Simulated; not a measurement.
C2H10BNSi: several calculations on one system

### Relaxation

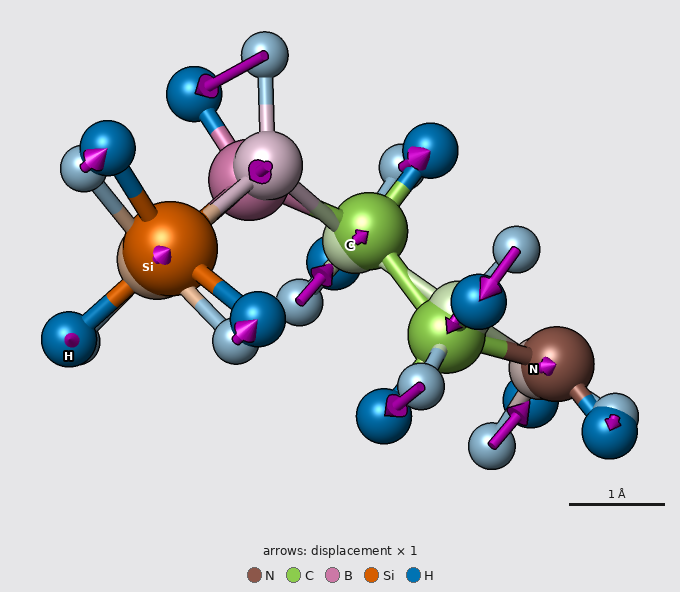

A relaxation of C2H10BNSi. The starting structure is drawn faded, the final one solid; purple arrows show the displacements, at their true length. The two geometries are superimposed by the best rigid fit.

Style: ball-and-stick. Shown at a tilt.

The run was meant to prepare an end point of a later path (inversion) calculation, from a guessed geometry; whether the relaxed structure still is that end point isn't judged here.

These are results of RKS PBE0/def2-SVP, not measurements. Set-up: no spin polarisation; force threshold 0.015 eV/Å; at most 40 steps.

> Atoms of which element are displaced furthest, and by how much?

Hydrogen: up to 1.19 Å, against 0.43 Å for boron.

> Describe the change and its energy.

An H atom moves most after the best rigid fit: 1.19 Å. By element the largest moves are H 1.19 Å, B 0.43 Å, Si 0.26 Å, C 0.26 Å, N 0.22 Å. Some distances before and after: B–C 1.671 → 1.558 Å, B–Si 1.922 → 2.028 Å, H–N 1.103 → 1.019 Å, H–N 1.078 → 1.018 Å. Bond angles that change, for instance: C–C–B 108.3° → 120.0°, H–C–H 110.6° → 102.2°, B–Si–H 107.7° → 115.2°. Among other motions, groups turn about B–C by about 60°, B–Si by about 35°. The energy falls by 0.810 eV in 31 accepted moves (32 points after the start). Largest force component: 3.6 eV/Å at the start, 0.012 eV/Å at the end. The line search rejected the trial step at point 31 of the run, counted from 0. The forces were under the threshold at step 20 (counted from 0), but the run went on from there. Cost: 2.1 min on 2 threads of Arm Neoverse V1, on a shared host, peak memory 0.3 GiB.

### Relaxation

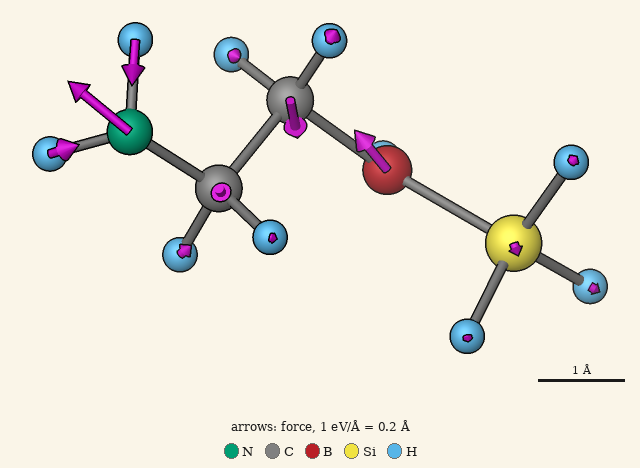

Starting geometry of C2H10BNSi with the computed forces as purple arrows. The picture is a ball-and-stick view, seen from a free direction.

The run was meant to prepare an end point of a later path (inversion) calculation, from a guessed geometry; whether the relaxed structure still is that end point isn't judged here.

These are results of RKS PBE0/def2-SVP, not measurements. Settings: no spin polarisation; force threshold 0.015 eV/Å; at most 40 steps.

> Is this structure relaxed? If not, where do the atoms go?

It isn't relaxed: the largest force vector, on the N atom, is 4.79 eV/Å. The final displacements have little in common with the starting forces (cosine between the two patterns 0.11). The atom that moves furthest after the best rigid fit is an H atom (0.83 Å). Largest moves by element: H 0.83 Å, C 0.40 Å, B 0.25 Å, Si 0.19 Å, N 0.09 Å. Among the contacts that change: B–C 1.671 → 1.560 Å, B–Si 1.922 → 2.032 Å, H–N 1.103 → 1.019 Å, H–N 1.078 → 1.019 Å. Among the angles between lasting bonds that change: C–C–B 108.3° → 120.4°, B–C–H 111.5° → 100.5°, H–C–H 110.6° → 102.7°. Among other motions, groups turn about C–N by about 55°, B–C by about 50°. After 20 accepted moves (22 points after the start) the energy has fallen by 21.6 kcal/mol. Largest force component: 3.5 eV/Å at the start, 0.007 eV/Å at the end. The line search rejected the trial steps at points 14, 21 of the run, counted from 0. Cost: 90 s on 2 threads of Arm Neoverse V1, with other jobs on the host, peak memory 0.3 GiB.

### Path

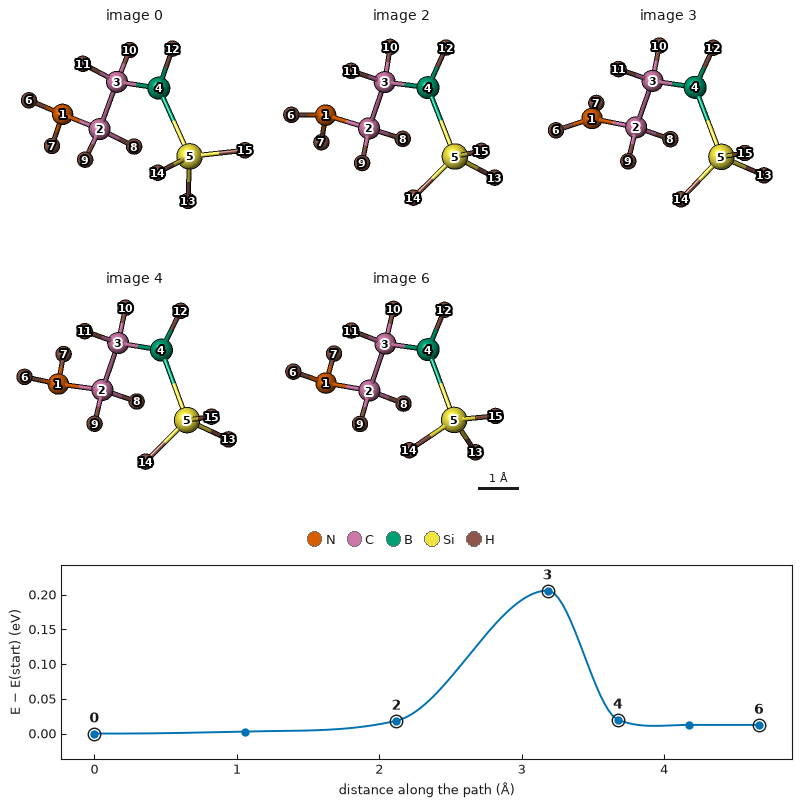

A search for the minimum-energy path of C₂H₁₀BNSi by the nudged elastic band. Images are numbered from 0 (start) to 6 (end). The picture is a ball-and-stick view, seen from a free direction.

Theory: RKS PBE0/def2-SVP. Settings: 5 movable images; climbing image; force threshold 0.03 eV/Å; iteration limit 60; starting path through a guess of the saddle point.

**Describe the mechanism and the energy profile.**

The motion is an umbrella inversion at N1. No bond forms or breaks between the ends. Bond angles that change up to the highest image, for instance: H6–N1–H7 106.3° → 117.5°, C2–N1–H6 110.4° → 121.2°. The energy climbs by 0.206 eV to image 3 and then falls by 0.193 eV, so the end point sits at +0.012 eV. The band converged in 28 iterations. The largest component of the band force went from 4.9 to 0.019 eV/Å. The climbing image converged on the top of the path. Its vibrational analysis gives 2 imaginary modes over 30i cm⁻¹, so it isn't confirmed as a transition state.

Cost: 8.2 min on 2 threads of Arm Neoverse V1 (shared host), peak memory 0.31 GiB.
